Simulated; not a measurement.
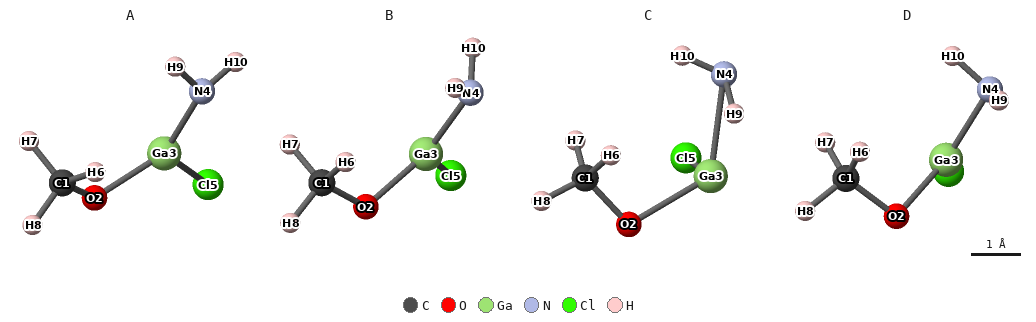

4 geometries from one relaxation of CH5ClGaNO (coarse preliminary run), in shuffled order. A ball-and-stick model, seen from a free direction.

The start comes from a force field.

Computed with RKS PBE-D4/def2-SVP. Settings: force threshold 0.03 eV/Å; at most 200 steps.

**Order the frames from highest to lowest energy.**

C, D, B, A. They are steps 0, 4, 9, 17, at +100.6 kcal/mol, +11.9 kcal/mol, +2.36 kcal/mol relative to the last. H10 moves most after the best rigid fit: 1.55 Å. By element the largest moves are H 1.55 Å, Cl 1.03 Å, Ga 0.91 Å, O 0.83 Å, N 0.43 Å, C 0.24 Å. Near-neighbour distances that change, for instance: Ga3–N4 2.151 → 1.823 Å, O2–Ga3 2.048 → 1.797 Å, N4–H9 1.086 → 1.022 Å, C1–H6 1.177 → 1.117 Å. Among the angles between lasting bonds that change: Ga3–N4–H9 51.0° → 119.8°, N4–Ga3–Cl5 89.3° → 120.7°, O2–Ga3–Cl5 98.1° → 115.8°. After 16 accepted moves (17 points after the start) the energy has fallen by 100.6 kcal/mol. The largest force component goes from 4.5 to 0.022 eV/Å. The line search rejected the trial step at point 13 of the run, counted from 0. Cost: 27 s on 4 threads of Arm Neoverse V2, with other jobs on the host.
